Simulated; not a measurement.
# NbGe2P4 bilayer (AB) in a perpendicular field

What dipole does a perpendicular field induce in the NbGe2P4 bilayer (AB)? A positive field points along +c.

Calculated with an electronic-structure code; plane-wave DFT, PBEsol-D3(BJ), built-in PAW.

## (1) Set-up

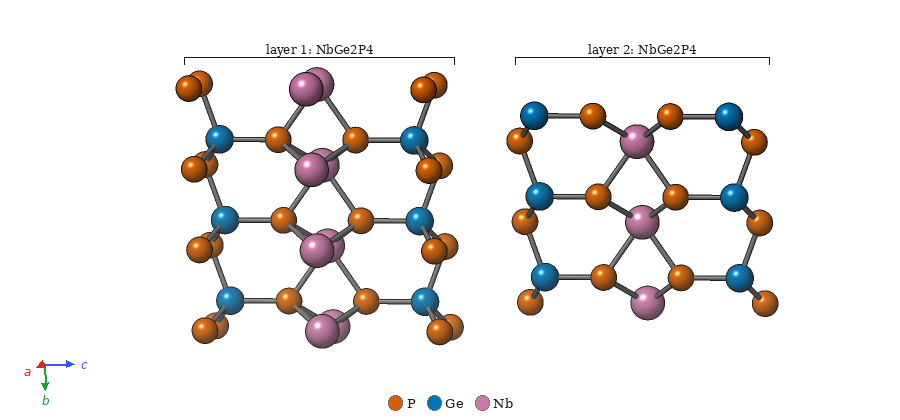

The cell as given, from the side, with the c axis across the page (phosphorus orange, germanium blue, niobium pink). 1×3×1 cells are drawn. Bonds to atoms that aren't drawn are left out. Some periodic images of atoms are drawn too.

The cell holds 14 atoms: 8 P, 4 Ge and 2 Nb. Cell: a = 3.580 Å, b = 3.580 Å, c = 72.623 Å, α = 90.0°, β = 90.0°, γ = 120.0°. Regions: layer 1: NbGe2P4, 7 atoms (4 P, 2 Ge and 1 Nb); layer 2: NbGe2P4, 7 atoms (4 P, 2 Ge and 1 Nb). Vacuum lies along c.

## (2) Relaxation

The starting cell is a guess, so the in-plane lattice and the atoms are relaxed first, with the slab cut off from its images along the normal.

input.yaml reads:

```yaml
crystal:
  lattice:
    - [3.58, 0.0, 0.0]
    - [-1.79, 3.1003709455, 0.0]
    - [0.0, 0.0, 72.6226058694]
  atoms:
    - { symbol: P, position: [0.0, 0.0, 0.3566382628] }
    - { symbol: Ge, position: [0.3333333333, 0.6666666667, 0.3670147741] }
    - { symbol: P, position: [0.3333333333, 0.6666666667, 0.3973083717] }
    - { symbol: Nb, position: [0.0, 0.0, 0.4173032777], spin: 1.0 }
    - { symbol: P, position: [0.3333333333, 0.6666666667, 0.4372981838] }
    - { symbol: Ge, position: [0.3333333333, 0.6666666667, 0.4675917814] }
    - { symbol: P, position: [0.0, 0.0, 0.4779682926] }
    - { symbol: P, position: [0.3333333333, 0.6666666667, 0.5220317074] }
    - { symbol: Ge, position: [0.6666666667, 0.3333333333, 0.5324082186] }
    - { symbol: P, position: [0.6666666667, 0.3333333333, 0.5627018162] }
    - { symbol: Nb, position: [0.3333333333, 0.6666666667, 0.5826967223], spin: 1.0 }
    - { symbol: P, position: [0.6666666667, 0.3333333333, 0.6026916283] }
    - { symbol: Ge, position: [0.6666666667, 0.3333333333, 0.6329852259] }
    - { symbol: P, position: [0.3333333333, 0.6666666667, 0.6433617372] }
  periodic: [true, true, false]
magnetization:
  spin_polarized: true
kpoints:
  mp_grid: { grid: [12, 12, 1] }
hamiltonian:
  xc: pbesol
  dispersion: d3bj
scf:
  occupations: { method: fermi_dirac, width: 0.05 }
  convergence: { dr2_threshold: 1.0e-09 }
relax:
  f_tol: 0.004
  max_steps: 90
  cell: {}
output:
  write_potential: true
  write_density: true
  volumetric_format: npy
```

On the command line:

```console
dft run input.yaml --threads 4 --pin off --max-ram 12288MiB --backend cpu --events-out ev --progress --plain --runs-dir out
```

Numbers of over 12 decimals in the logs are rounded to 6 here.

What it wrote:

```text
Warning: relax.cell: scf.convergence.dr2_threshold = 1e-9 eV is looser than the 1.47363297011e-10 eV advised for a relaxation that steers and ends on the stress (1e-10 eV for each atom of the cell: 14, times the square of relax.cell.stress_2d_tol = 0.05 N/m over 30.8 Å (the atoms' height at the walk's start and 5 Å past either face), 1.622e-2 GPa, over a crystal's default 0.05). What an SCF threshold leaves in a stress goes as its square root, and in the free energy as the threshold itself, and one threshold admits the most on a small cell: [figures from the program's tests cut] Set scf.convergence.dr2_threshold to 1.47363297011e-10 eV or tighter. [rest of the remark cut]
Engine: dft, x86_64-unknown-linux-gnu
Pseudopotentials: kind: paw
Pseudopotential: P, paw, valence charge 5, recommended cutoff 420 eV (normal), P.paw
Pseudopotential: Ge, paw, valence charge 14, recommended cutoff 420 eV (normal), Ge.paw
Pseudopotential: Nb, paw, valence charge 13, recommended cutoff 420 eV (normal), Nb.paw
Functional definition: PBEsol
  exchange = pbesol_x
  correlation = pbesol_c
Crystal: 14 atoms, lattice volume = 806.062 Å³
Basis set: ecut = 420 eV, 15501 PW (Γ), exchange–correlation on 48×48×972 points (8 copies of the dense FFT grid, shifted against one another)
Bands: 76, of which v1, the nominal top of the filled ones, is band 61 counted from 1 (60 counted from 0)
Symmetry: 6 space group operations
Space group: P3m1 (ITA 156), of the structure as read, at distance tolerance 9.3e-5 Å
Magnetic group: BNS 156.49 (UNI 1279), of the structure as read, at distance tolerance 9.3e-5 Å
k-points: 19 of 144 (time reversal used)
Non-local potential: P, projectors of the file, l = 0: 2, l = 1: 2, l = 2: 2
Non-local potential: Ge, projectors of the file, l = 0: 2, l = 1: 2, l = 2: 3, l = 3: 1
Non-local potential: Nb, projectors of the file, l = 0: 3, l = 1: 2, l = 2: 2, l = 3: 1
PAW form: soft (Blöchl's): semilocal exchange-correlation on the pseudo side does not see the compensation charge
PAW frozen core: P, regenerated for the run's functional, and the local potential with it (the file was generated under x = pbe(κ = 0.804, μ = 0.219515), c = pbe(β = 0.066725))
PAW frozen core: Ge, regenerated for the run's functional, and the local potential with it (the file was generated under x = pbe(κ = 0.804, μ = 0.219515), c = pbe(β = 0.066725))
PAW frozen core: Nb, regenerated for the run's functional, and the local potential with it (the file was generated under x = pbe(κ = 0.804, μ = 0.219515), c = pbe(β = 0.066725))
PAW one-centre angular grid: P, 110 points (default); XC on 64 Gauss nodes
PAW one-centre angular grid: Ge, 590 points (default); XC on 64 Gauss nodes
PAW one-centre angular grid: Nb, 590 points (default); XC on 64 Gauss nodes
Initial density: superposition of atomic densities (neutral atoms: chi_scale 0, normalization atom)
Starting moments: Σ|m| = 2 μB on 2 of 14 sites
Initial wavefunctions: pseudopotential atomic-orbital guess
Functional: x = pbesol(κ = 0.804, μ = 0.123457), c = pbesol(β = 0.046)
SCF iter   1: F=—  HF=-31933.164661 eV  |F-HF|=—  |Δ(HF+E_count)|=         —  Δρ=1.78e-2 (↑1.78e-2 ↓1.56e-2)  dr2=1.34e1  dr2_m=7.83e-2  M=1.134 μB ∫|m|=1.363 μB  β_m=0.30  ethr=3.10e-3  ⟨swp⟩=12.7  Hψ=18284  notcnv=0  defer=16
Mixer restart at iter 1: flushing history
preconditioner: auto → LDOS  [metal: Δε(μ)=0.017 eV  Ē_g=8.491 eV  σ=0.050 eV  W_gap=0.08  n_scr=46 (ndim 8)  ℏωp=10.6 eV  f_vac=0.658  D(μ)=4.81/eV (n_scr^D=24)]
spin=Collinear: LDOS preconditioning applied to the charge; magnetization (m = ρ↑ − ρ↓) channel mixes plain (no charge-response kernel on spin).
SCF iter   2: F=—  HF=-31931.035377 eV  |F-HF|=—  |Δ(HF+E_count)|=    2.13e0  Δρ=1.13e-2 (↑1.13e-2 ↓9.91e-3)  dr2=4.65e0  dr2_m=4.20e-2  M=1.051 μB ∫|m|=1.285 μB  β_m=0.50  ethr=3.10e-3  ⟨swp⟩=3.7  Hψ=6186  notcnv=0  defer=336
SCF iter   3: F=—  HF=-31930.281218 eV  |F-HF|=—  |Δ(HF+E_count)|=   7.54e-1  Δρ=2.72e-3 (↑2.65e-3 ↓2.72e-3)  dr2=1.07e-1  dr2_m=8.64e-3  M=0.855 μB ∫|m|=1.039 μB  β_m=0.63  ethr=3.10e-3  ⟨swp⟩=3.2  Hψ=4943  notcnv=0  defer=336
SCF iter   4: F=—  HF=-31930.341542 eV  |F-HF|=—  |Δ(HF+E_count)|=         —  Δρ=2.03e-3 (↑2.03e-3 ↓1.66e-3)  dr2=1.34e-2  dr2_m=2.37e-2  M=0.373 μB ∫|m|=0.506 μB  β_m=0.63  ethr=8.80e-5  ⟨swp⟩=4.4  Hψ=7514  notcnv=0  defer=284
SCF iter   5: F=—  HF=-31930.344899 eV  |F-HF|=—  |Δ(HF+E_count)|=   3.36e-3  Δρ=1.11e-3 (↑1.10e-3 ↓1.11e-3)  dr2=4.00e-4  dr2_m=8.88e-3  M=0.237 μB ∫|m|=0.333 μB  β_m=0.81  ethr=1.10e-5  ⟨swp⟩=3.1  Hψ=6138  notcnv=0  defer=284
SCF iter   6: F=—  HF=-31930.350118 eV  |F-HF|=—  |Δ(HF+E_count)|=   5.22e-3  Δρ=2.91e-4 (↑2.91e-4 ↓2.89e-4)  dr2=1.38e-3  dr2_m=4.23e-4  M=0.056 μB ∫|m|=0.085 μB  β_m=0.71  ethr=3.28e-7  ⟨swp⟩=4.9  Hψ=9243  notcnv=0  defer=284
SCF iter   7: F=—  HF=-31930.349773 eV  |F-HF|=—  |Δ(HF+E_count)|=   3.45e-4  Δρ=9.72e-5 (↑9.09e-5 ↓9.72e-5)  dr2=4.76e-5  dr2_m=5.21e-5  M=0.022 μB ∫|m|=0.035 μB  β_m=0.76  ethr=3.28e-7  ⟨swp⟩=2.8  Hψ=5732  notcnv=0  defer=284
SCF iter   8: F=—  HF=-31930.349899 eV  |F-HF|=—  |Δ(HF+E_count)|=   1.26e-4  Δρ=2.86e-5 (↑2.54e-5 ↓2.86e-5)  dr2=6.89e-6  dr2_m=4.49e-6  M=0.006 μB ∫|m|=0.010 μB  β_m=0.78  ethr=3.90e-8  ⟨swp⟩=3.4  Hψ=6980  notcnv=0  defer=284
SCF iter   9: F=—  HF=-31930.349911 eV  |F-HF|=—  |Δ(HF+E_count)|=   1.24e-5  Δρ=6.15e-6 (↑6.14e-6 ↓6.15e-6)  dr2=1.15e-6  dr2_m=1.62e-7  M=0.001 μB ∫|m|=0.001 μB  β_m=0.71  ethr=5.64e-9  ⟨swp⟩=3.2  Hψ=6771  notcnv=0  defer=284
SCF iter  10: F=—  HF=-31930.349911 eV  |F-HF|=—  |Δ(HF+E_count)|=   7.20e-8  Δρ=2.15e-6 (↑2.15e-6 ↓2.02e-6)  dr2=7.06e-8  dr2_m=2.14e-8  M=0.000 μB ∫|m|=0.000 μB  β_m=0.72  ethr=9.44e-10  ⟨swp⟩=2.9  Hψ=6103  notcnv=0  defer=284
SCF iter  11: F=—  HF=-31930.349911 eV  |F-HF|=—  |Δ(HF+E_count)|=   1.02e-7  Δρ=7.90e-7 (↑7.77e-7 ↓7.90e-7)  dr2=3.06e-9  dr2_m=3.77e-9  M=-0.000 μB ∫|m|=0.000 μB  β_m=0.82  ethr=5.79e-11  ⟨swp⟩=3.2  Hψ=6318  notcnv=0  defer=284
SCF iter  12: F=—  HF=-31930.349911 eV  |F-HF|=—  |Δ(HF+E_count)|=   1.82e-8  Δρ=2.79e-7 (↑2.79e-7 ↓2.73e-7)  dr2=4.87e-10  dr2_m=5.06e-10  M=-0.000 μB ∫|m|=0.000 μB  β_m=0.91  ethr=2.50e-12  ⟨swp⟩=3.7  Hψ=7304  notcnv=0  defer=284
SCF iter  13: F=-31930.349911 eV  HF=-31930.349911 eV  |F-HF|=1.27e-9  |Δ(HF+E_count)|=   2.75e-9  Δρ=8.89e-8 (↑8.30e-8 ↓8.89e-8)  dr2=9.60e-11  dr2_m=4.34e-11  M=-0.000 μB ∫|m|=0.000 μB  ethr=1.00e-12  ⟨swp⟩=8.3  Hψ=21721  notcnv=0
[...]
eigensolver tolerance schedule: the retry pair's looser diagonalisation over-reported the residual by 2035.14 of it (diagonalisation noise at 0.71 of the residual, at the tolerance the schedule requests for it); recorded, not acted on — ethr = c·dr2/N_el stays at c = 1.0e-1
spin=Collinear: LDOS preconditioning applied to the charge; magnetization (m = ρ↑ − ρ↓) channel mixes plain (no charge-response kernel on spin).
SCF iter   2: F=—  HF=-31932.774622 eV  |F-HF|=—  |Δ(HF+E_count)|=   3.79e-4  Δρ=4.04e-6 (↑4.04e-6 ↓4.03e-6)  dr2=2.15e-7  dr2_m=3.67e-11  M=-0.000 μB ∫|m|=0.000 μB  β_m=0.50  ethr=3.10e-10  ⟨swp⟩=5.2  Hψ=10134  notcnv=0
SCF iter   3: F=—  HF=-31932.774622 eV  |F-HF|=—  |Δ(HF+E_count)|=   5.27e-8  Δρ=1.74e-6 (↑1.74e-6 ↓1.73e-6)  dr2=2.09e-8  dr2_m=1.64e-11  M=-0.000 μB ∫|m|=0.000 μB  β_m=0.60  ethr=1.76e-10  ⟨swp⟩=2.1  Hψ=4836  notcnv=0
SCF iter   4: F=—  HF=-31932.774622 eV  |F-HF|=—  |Δ(HF+E_count)|=   3.64e-8  Δρ=2.08e-7 (↑2.08e-7 ↓2.04e-7)  dr2=1.22e-9  dr2_m=3.49e-12  M=-0.000 μB ∫|m|=0.000 μB  β_m=0.57  ethr=1.72e-11  ⟨swp⟩=3.2  Hψ=6263  notcnv=0
SCF iter   5: F=-31932.774622 eV  HF=-31932.774622 eV  |F-HF|=4.19e-9  |Δ(HF+E_count)|=   5.36e-9  Δρ=7.55e-8 (↑7.55e-8 ↓6.55e-8)  dr2=1.74e-10  dr2_m=9.58e-13  M=-0.000 μB ∫|m|=0.000 μB  ethr=1.00e-12  ⟨swp⟩=12.8  Hψ=25607  notcnv=0
the starting moments were not kept: the SCF closed with an absolute magnetisation of 5.1e-6 μB, where they sum to 2 μB in size (2 sites). That is at most 0.1 of that sum. Measured as dr2_m measures the in/out step, that magnetisation stands 1.5e-12 eV from none, at or under the dr2_threshold of 1.0e-9 eV: it is no larger than a step whose dr2_m would equal this threshold.
SCF 7 converged in 5 iterations: F = -31932.774622 eV  dr2 = 1.74e-10
relax step   7: F+E_penalty+E_count = -31932.77462229 eV  Δ(F+E_penalty+E_count) = +1.421e-3 eV  max|allowed force component| = 2.644e-3 eV/Å  Δτ_max = 0.0000 Å  P = +0.004 N/m  Ω = 780.201 Å³  fix = [c, alpha, beta]  reactions: c +0.000 N/m  stress off target by 4.31e-3 N/m on what of the cell is left free  SCF on the basis re-selected at this cell (its energy is not comparable with the rows above)  (5 SCF iters)
basis re-selected at this cell: Δ(F+E_penalty+E_count) = +1.421e-3 eV, ΔP = -0.019 N/m vs the last step (what re-selecting the basis moved, of the pressure what is left beyond the Pulay correction that the steps carried, after the strain that the cell walked since its last selection, with what the two solves' SCF thresholds leave and, on support functions, any second-order correction that the steps lacked; it is no m [...]
WARN: The output density's exchange-correlation potential varies sharply where the density is thin. Do not read a vacuum level from v_tot or v_xc, or from such a field of the output density. On a cell that repeats whose density bears no net charge and no dipole along the vacuum's axis use v_es (v_loc + v_h of the components); under efield.dipole_correction with no amplitude use v_es + v_field, which holds any externa [...]
SCF converged after 5 iterations
Magnetization: -0.0000 μB (61.0000 up, 61.0000 down)
Absolute magnetization: 0.0000 μB (∫|ρ↑−ρ↓|, with the PAW one-centre terms)
Spin contamination: 0.0000 ħ² per cell (⟨S²⟩ above its minimum at these occupations)
Per-site moments (μB) at R_I (Å): [(-2.2752465035554225e-8, 0.950272), (-2.3642880996583377e-8, 0.950272), (1.0132681627108401e-7, 0.950754), (-1.049346877985778e-6, 1.025978), (1.2046729087036085e-7, 0.949898), (-1.600091068075869e-8, 0.949898), (2.2468904451614128e-8, 0.953654), (1.98901664608454e-8, 0.950614), (-2.1293025107210322e-8, 0.950614), (1.2211775825718917e-7, 0.951662), (-1.2015017077499753e-6, 1.026189), (9.82151009267296e-8, 0.950584), (-2.6307389258899148e-8, 0.950388), (-2.5567392431068986e-8, 0.950388)]
Free energy (F): -31932.774622 eV
Harris-Foulkes:  -31932.774622 eV  (|F-HF|=4.19e-9)
Internal energy: -31932.737412 eV  (E = F + TS)
E sigma→0 (E₀):  -31932.756017 eV
Entropy (-TS):   -0.037210 eV (-2.658 meV/atom)
Fermi energy:    -5.595611 eV
--- Per-component energies (eV) ---
  E_band       = -2574.031802
  E_kinetic    = 1804.609998
  E_local      = -1292094.756503  (includes V_loc(G=0)·N_el)
  E_nonlocal   = 2201.119445
  E_hartree    = 644112.888323
  E_xc         = -1140.118213
  E_vxc        = -1173.767398  (∫ρ·V_xc dr)
  E_paw        = -18388.474553  (= ΣΔE_a)
  E_vpaw       = -1537.017518  (= ΣTr[D̂ρ^β])
  E_aug_tail   = 0.001222  (compensation charges beyond the density's cutoff)
  E_ewald      = 631572.204328
  E_disp       = -4.629390  (pairwise vdW)
  E_core_change = 4.417931  (= ΣΔE_core)
  E_smearing   = -0.037210  (= −TS)
  E_closure    = -0.000000  (closes the sum)
  Σ components = -31932.774622   (vs F -31932.774622, Δ=0.00e0)
--- Forces (eV/Å), atoms counted from 1 ---
  atom   1  P      0.00000000    -0.00000000    -0.00103303
  atom   2  Ge     0.00000000     0.00000000    -0.00017004
  atom   3  P      0.00000000    -0.00000000     0.00046427
  atom   4  Nb     0.00000000    -0.00000000     0.00133041
  atom   5  P      0.00000000    -0.00000000    -0.00215254
  atom   6  Ge     0.00000000     0.00000000     0.00064731
  atom   7  P      0.00000000    -0.00000000     0.00152200
  atom   8  P      0.00000000    -0.00000000    -0.00013911
  atom   9  Ge     0.00000000     0.00000000    -0.00264419
  atom  10  P      0.00000000    -0.00000000     0.00195573
  atom  11  Nb     0.00000000    -0.00000000     0.00017180
  atom  12  P      0.00000000    -0.00000000    -0.00073660
  atom  13  Ge    -0.00000000     0.00000000    -0.00027626
  atom  14  P      0.00000000    -0.00000000     0.00106062
  max |Σ_I F_I| component: 3.94e-7 eV/Å
--- 2D stress c σ (N/m, compression-positive) ---
        0.004315       0.000000       0.000000
        0.000000       0.004315       0.000000
        0.000000       0.000000       0.000000
  P = ½ c Tr σ = 0.0043 N/m
--- Band table (eV; the first three rows and the last of 38) ---
  k-point 0 ↑: bands = [... 57 lower, -5.8096, -5.7811, -5.7811, -5.2860, -4.5040, -2.8495, -2.7834, -2.5945, ... 11 higher]
  k-point 1 ↑: bands = [... 57 lower, -5.9883, -5.9526, -5.7059, -5.2206, -4.6467, -2.7881, -2.7475, -2.6041, ... 11 higher]
  k-point 2 ↑: bands = [... 57 lower, -6.3296, -6.2324, -5.8155, -5.3311, -5.1389, -3.2638, -3.0661, -3.0368, ... 11 higher]
  k-point 18 ↓: bands = [... 57 lower, -7.0712, -6.2854, -6.2577, -4.8962, -4.8115, -4.3073, -3.8924, -3.8881, ... 11 higher]
  the weakly bound empty levels are not read free of the cell's end (no_gap_told)
--- Relaxed structure (6 steps of the walk, 6 accepted, 1 SCFs on fresh bases) ---
  F+E_penalty+E_count = -31932.77462229 eV   max|allowed force component| = 2.644e-3 eV/Å   (the final SCF, on the basis selected at the relaxed cell)
  cell:  # Å, volume = 780.2011 Å³
    - [3.522103, 0, 0]
    - [-1.761051, 3.050231, 0]
    - [0, 0, 72.6226058694]
  atoms:
    - { symbol: P, position: [3.258837423575001e-17, -7.552537548908397e-19, 0.350174] }
    - { symbol: Ge, position: [0.333333, 0.666667, 0.365080] }
    - { symbol: P, position: [0.333333, 0.666667, 0.396818] }
    - { symbol: Nb, position: [4.144028104210821e-17, -7.552537548908418e-19, 0.416735] }
    - { symbol: P, position: [0.333333, 0.666667, 0.436456] }
    - { symbol: Ge, position: [0.333333, 0.666667, 0.468165] }
    - { symbol: P, position: [5.031422866913512e-17, -7.552537548908383e-19, 0.483310] }
    - { symbol: P, position: [0.333333, 0.666667, 0.516825] }
    - { symbol: Ge, position: [0.666667, 0.333333, 0.531756] }
    - { symbol: P, position: [0.666667, 0.333333, 0.563524] }
    - { symbol: Nb, position: [0.333333, 0.666667, 0.583257] }
    - { symbol: P, position: [0.666667, 0.333333, 0.603174] }
    - { symbol: Ge, position: [0.666667, 0.333333, 0.634906] }
    - { symbol: P, position: [0.333333, 0.666667, 0.649821] }
```

Run time: 6.5 min. Hardware: 4 threads of Intel Xeon Platinum 8375C at 2.90GHz (Ice Lake), shared host; peak memory 3 GiB; 25 min of CPU time.

Relaxation path:

| step | energy less that of the first step (eV) | largest force component (eV/Å) | volume (Å³) |
| --- | --- | --- | --- |
| 1 | 0.0000 | 3.0843 | 806.06 |
| 2 | -1.9784 | 1.2393 | 796.39 |
| 3 | -2.3930 | 0.2412 | 785.77 |
| 4 | -2.4252 | 0.0744 | 780.92 |
| 5 | -2.4261 | 0.0409 | 779.96 |
| 6 | -2.4261 | 0.0027 | 780.20 |
| 7* | -2.4247 | 0.0026 | 780.20 |

Relaxation steps marked * repeat the geometry before them on a plane-wave basis chosen anew for their cell, so energy and pressure can jump there.

The run keeps the 6 symmetry operations that it works with, so distortions that break them were not tested.

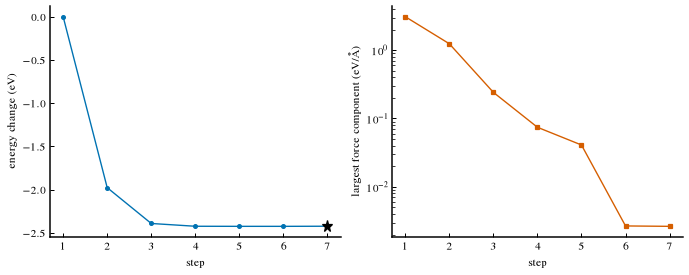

Energy and largest force along the relaxation. Stars mark steps on a basis chosen anew.

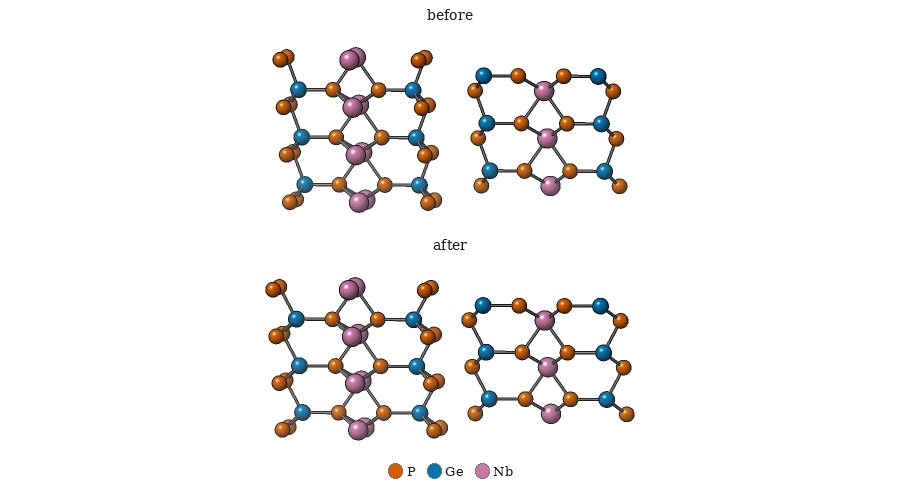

The structure before and after the relaxation, drawn at the same scale. Bonds to atoms that aren't drawn are left out.

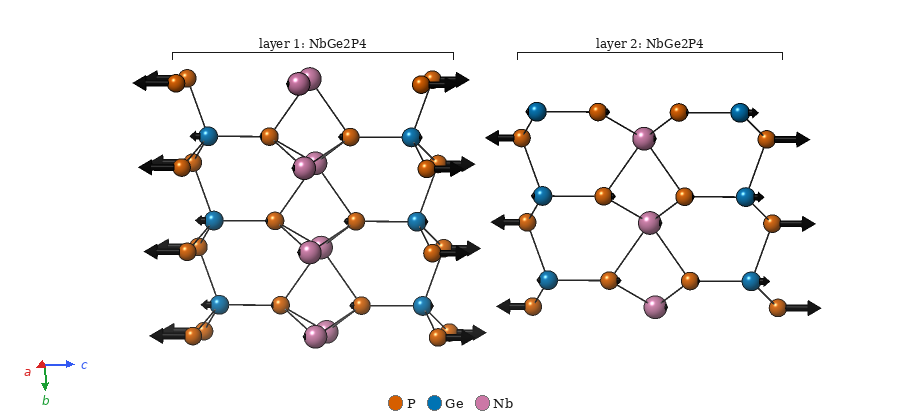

Displacements in the relaxation, exaggerated, measured against the changing cell; the longest in the cell stands for 0.47 Å. Bonds to atoms that aren't drawn are left out. 1×3×1 cells are drawn. Some periodic images of atoms are drawn too.

| cell as run | before | after | change |
| --- | --- | --- | --- |
| a (Å) | 3.580 | 3.522 | -1.6 % |
| b (Å) | 3.580 | 3.522 | -1.6 % |

The atoms that moved most (Å, along periodic axes as changes of fractional coordinates times the final cell, across vacuum about the mean position):

| atom | dx | dy | dz | length |
| --- | --- | --- | --- | --- |
| P1 | 0.000 | 0.000 | -0.469 | 0.469 |
| P14 | 0.000 | 0.000 | 0.469 | 0.469 |
| P7 | 0.000 | 0.000 | 0.388 | 0.388 |
| P8 | 0.000 | 0.000 | -0.378 | 0.378 |
| Ge2 | 0.000 | 0.000 | -0.140 | 0.140 |
| Ge13 | 0.000 | 0.000 | 0.139 | 0.139 |
| P5 | 0.000 | 0.000 | -0.061 | 0.061 |
| P10 | 0.000 | 0.000 | 0.060 | 0.060 |

Numbers from this step:

- energy at zero smearing: -31932.7560 eV

The lattice constant a goes from 3.580 to 3.522 Å.

[end of part 1 of 4]

[Logs are printed without paths, hosts, clocks, repeated set-up lines and the standing remarks that a program may print on its own settings, such as how far it seeks lower states.]

[Hosts, paths, dates, database ids (printed as entryN), source tags and the programs' standing remarks are cut or masked in the printed files.]

[Maps of the electrostatic potential energy from the program leave out the sawtooth potential of an applied field or a dipole correction, so their vacuum need not be flat; planar profiles and work functions include it.]
